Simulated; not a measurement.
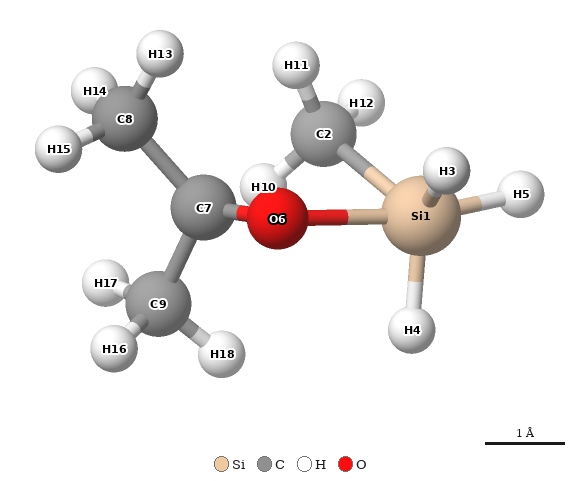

This is the input geometry for a constrained relaxation of C₄H₁₂OSi. The picture is a ball-and-stick view, seen face on.

The reaction that was planned forms Si1–O6, C2–C7 and breaks Si1–C2 (atoms numbered from 1 in input order).

These are results of RKS PBE0-D4/def2-SVP, not measurements.

The input:
```yaml
crystal:
  periodic: [false, false, false]
  atoms:
    - {symbol: Si, position_ang: [-1.861400, -0.579500, 0.949800]}
    - {symbol: C, position_ang: [0.118700, -0.425700, 1.404700]}
    - {symbol: H, position_ang: [-2.707000, 0.596000, 1.094900]}
    - {symbol: H, position_ang: [-2.115200, -1.565000, -0.100400]}
    - {symbol: H, position_ang: [-2.252100, -1.357000, 2.162400]}
    - {symbol: O, position_ang: [-1.025300, 0.565400, -0.440600]}
    - {symbol: C, position_ang: [0.182400, 0.396500, -0.620400]}
    - {symbol: C, position_ang: [1.156400, 1.543800, -0.466000]}
    - {symbol: C, position_ang: [0.648500, -0.675100, -1.592500]}
    - {symbol: H, position_ang: [0.683700, -0.844000, 0.592700]}
    - {symbol: H, position_ang: [0.320300, 0.609400, 1.633500]}
    - {symbol: H, position_ang: [0.438800, -0.986300, 2.293800]}
    - {symbol: H, position_ang: [0.753000, 2.300500, 0.199600]}
    - {symbol: H, position_ang: [2.123500, 1.207700, -0.101700]}
    - {symbol: H, position_ang: [1.304600, 1.991600, -1.448300]}
    - {symbol: H, position_ang: [0.436600, -0.313300, -2.599200]}
    - {symbol: H, position_ang: [1.713100, -0.873800, -1.513900]}
    - {symbol: H, position_ang: [0.081300, -1.591300, -1.448400]}
basis:
  gaussian: {orbitals: def2-SVP}
hamiltonian: {xc: pbe0, dispersion: d4}
relax: {f_tol: 0.04, max_steps: 150, escape_saddle: false, constraints: [{distance: [0, 5]}, {distance: [1, 6]}, {distance: [0, 1]}]}
```

Run as
```bash
dft run in.yaml --threads 4 --pin off --events-out ev --progress --plain --max-ram 46080MiB --backend cpu
```

> What does the optimiser find from here?

The energy falls by 11.3 kJ/mol in 5 geometry steps. Largest force component left free by the constraints: 0.75 eV/Å at the start, 0.022 eV/Å at the end. H17 moves most after the best rigid fit: 0.14 Å. By element the largest moves are H 0.14 Å, C 0.08 Å, O 0.06 Å, Si 0.04 Å. Near-neighbour distances that change, for instance: Si1–H3 1.455 → 1.493 Å, Si1–H4 1.462 → 1.500 Å, Si1–H5 1.492 → 1.529 Å, C2–H10 1.074 → 1.096 Å. Bond angles that change, for instance: H3–Si1–H4 121.0° → 117.5°, C2–Si1–H4 112.3° → 115.5°, H5–Si1–O6 168.4° → 171.0°. The run took about 60 core-seconds on a shared host.

The structure at the end:

```xyz
18

Si   -1.8317   -0.5884    0.9225
C     0.1463   -0.4256    1.3833
H    -2.7357    0.5810    1.1337
H    -2.1572   -1.5207   -0.2062
H    -2.2718   -1.4612    2.0982
O    -1.0170    0.6208   -0.4255
C     0.1875    0.4355   -0.6261
C     1.1590    1.5746   -0.4767
C     0.6235   -0.7024   -1.5204
H     0.7597   -0.8725    0.5927
H     0.3661    0.6251    1.5951
H     0.4588   -0.9824    2.2892
H     0.7597    2.3286    0.2129
H     2.1594    1.2464   -0.1644
H     1.2576    2.0385   -1.4738
H     0.4647   -0.3514   -2.5544
H     1.6853   -0.9621   -1.4071
H    -0.0142   -1.5840   -1.3731
```

After the run, drawn alike:

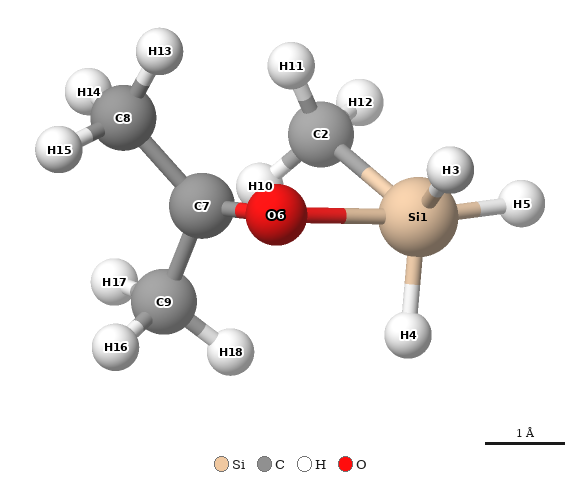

Hardware: 4 threads of AMD EPYC 7R13. The machine was shared with other jobs. The program was a development build.
